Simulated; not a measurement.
```sh
dft run in.yaml --threads 2 --pin off --events-out ev --progress --plain --max-ram 4352MiB
```

```yaml
crystal:
  periodic: [false, false, false]
  atoms:
    - {symbol: C, position_ang: [-0.565370, 0.963773, -0.289484]}
    - {symbol: Si, position_ang: [0.151939, -0.278890, 0.630607]}
    - {symbol: C, position_ang: [1.583044, -1.283693, 0.020283]}
    - {symbol: S, position_ang: [2.284985, -1.080565, -1.421054]}
    - {symbol: H, position_ang: [1.966879, -2.059994, 0.689447]}
    - {symbol: H, position_ang: [-1.403158, 1.542162, 0.081668]}
    - {symbol: H, position_ang: [-0.208726, 1.219789, -1.280278]}
    - {symbol: H, position_ang: [-0.323545, -0.640341, 1.984862]}
basis:
  gaussian: {orbitals: def2-TZVPP}
hamiltonian: {xc: pbe0, dispersion: d4}
output: {orbitals: {seedname: orbitals}}
```

Work out the structure from the coordinates.

It has 8 atoms: 2 carbon, 4 hydrogen, 1 sulfur and 1 silicon (C₂H₄SSi). This geometry has Cs symmetry. All atoms lie on one plane. Coordination: 2 C trigonal planar; 1 Si trigonal planar.

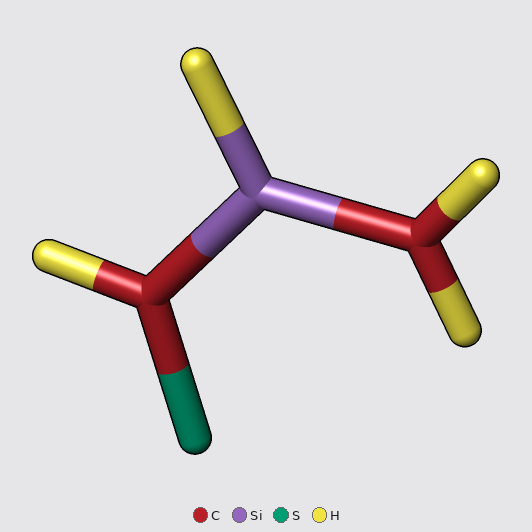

Run time: the PBE0-D4/def2-TZVPP run behind this (8 atoms in its input) took 2.6 s of wall time on 2 threads of Arm Neoverse V2. The host was shared with other jobs. The program was a development build.
